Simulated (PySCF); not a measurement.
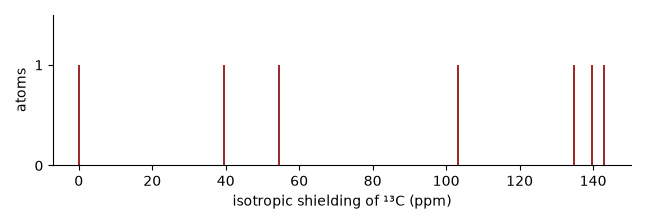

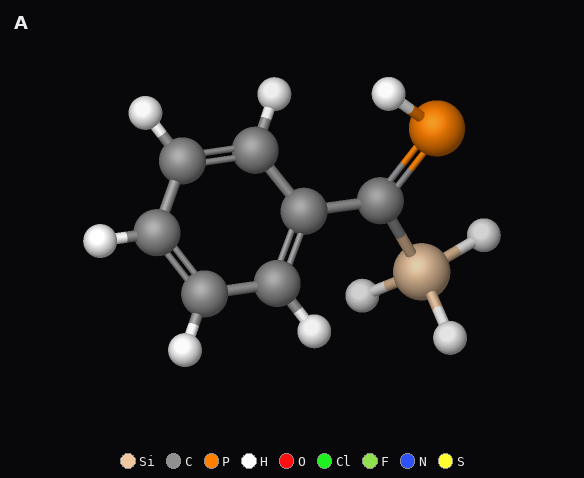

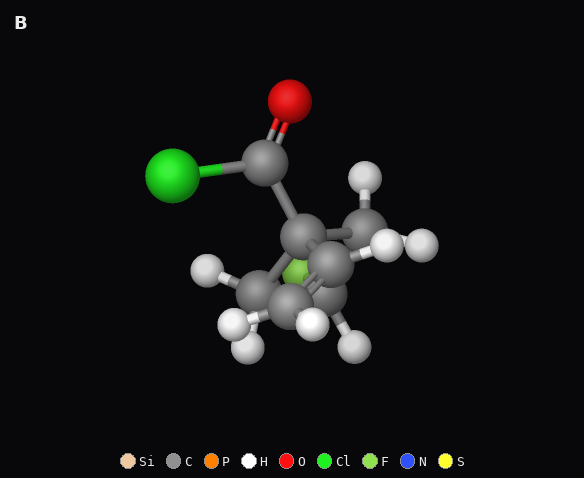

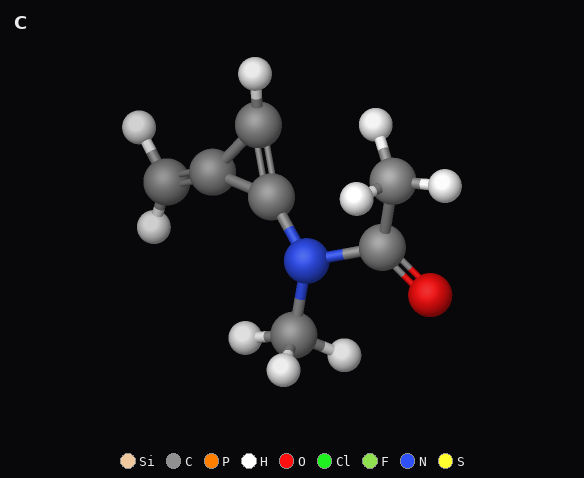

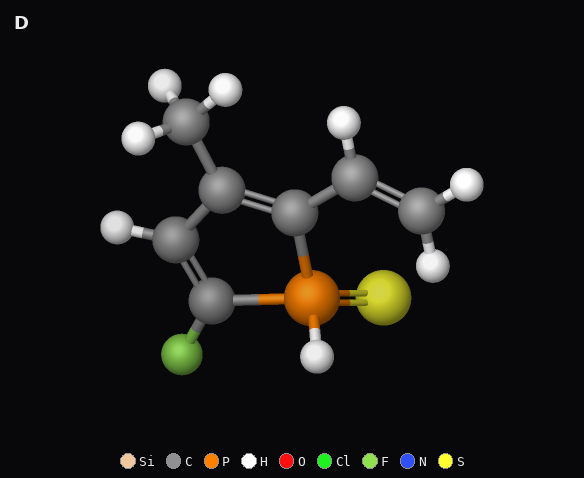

The sticks are computed shieldings of one of the molecules, for one fixed geometry (GFN2-xTB) with near-equal lines merged to their mean. Low shielding means a high chemical shift. Method: GIAO PBE0/pcSseg-1 NMR shielding, non-relativistic, gas phase (PySCF 2.14.0).

### Which molecule gives this pattern?

B, `C=C[C@]1(C(=O)Cl)C[C@@H](F)C1`. Its 7 C atoms give lines at 0.2, 39.7, 54.4, 103.1, 134.8, 139.7, 143.1 ppm.

The geometry is semi-empirical. Around P, Si such bond lengths and angles can be off by a tenth of an ångström or more and by several degrees, and values that hang on the shape move with them.

Run times: 4 timed runs behind this (PBE0/pcSseg-1 NMR shielding; inputs of 18 atoms) took 95 s to 2 min of wall time each, on one thread (processor not recorded).
